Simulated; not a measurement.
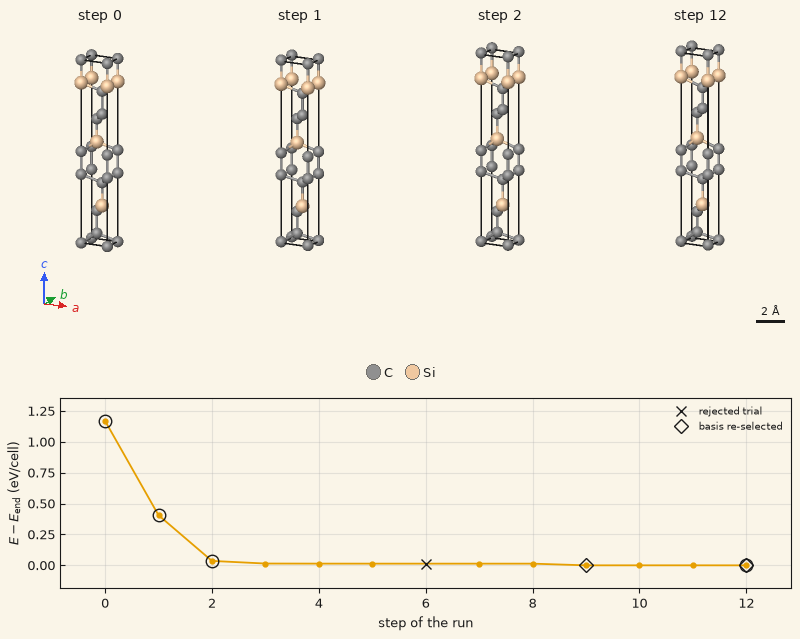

Frames of a relaxation of solid SiC3 (a generated structure, set up in R3m), marked on the history of the run. The picture is a ball-and-stick view of the conventional cell (3 times the calculation's cell), seen slightly off an axis. Lengths and directions refer to the drawn axes.

Computed with an electronic-structure code, DFT, PBE, plane waves, PAW. (plane-wave cutoff 420 eV; k-point mesh 10 × 10 × 10; occupations fermi dirac; smearing width 0.02 eV; no spin polarisation; cell and atoms relaxed; force threshold 0.005 eV/Å)

Describe the path.

Answer. After 9 accepted moves (12 points after the start) the energy has fallen by 1.170 eV per cell of the calculation. The largest force component goes from 6.8 to 0.00011 eV/Å. The pressure goes from 39.82 to 0.00 GPa. The line search rejected the trial step at point 6 of the run, counted from 0. The SCF was repeated twice at an unchanged geometry on a basis and grid sized afresh for the cell, which shifted the energy by 13.7 meV per cell of the calculation at most. A C atom moves most relative to the cell: 0.16 Å along −c. Largest moves by element: C 0.16 Å, Si 0.02 Å. Cell: a = b 2.768 → 2.838 Å (+2.5 %), c 13.560 → 14.083 Å (+3.9 %). Volume +9.2 %. Near-neighbour distances that change, for instance: C–Si 1.695 → 1.897 Å, C–C 1.695 → 1.538 Å, C–Si 1.695 → 1.796 Å, C–C 1.695 → 1.720 Å. Among the angles between lasting bonds that change: Si–C–Si 109.5° → 104.4°, C–Si–C 109.5° → 104.4°, C–C–Si 109.5° → 114.2°. The space group stays R3m (No. 160). Energy changes below include the shifts from bases selected anew. From step 0 to 1: a C atom moves most (0.08 Å), volume +3.4 %, energy −0.764 eV per cell of the calculation. From step 1 to 2: a C atom moves most (0.07 Å), volume +5.2 %, energy −0.370 eV per cell of the calculation. From step 2 to 12: a C atom moves most (0.03 Å), volume +0.4 %, energy −35.9 meV per cell of the calculation.

Time and hardware: the PBE relaxation behind this (4 atoms in its input) took 35 s (wall time) on 2 threads of Arm Neoverse V1, with a peak memory of 0.36 GiB. Launch command: `dft run input.yaml --threads 2 --pin off --max-ram 2211MiB --backend cpu --events-out ev --progress --plain --runs-dir out`. The host was shared, so the time is rough. The program was a development build.
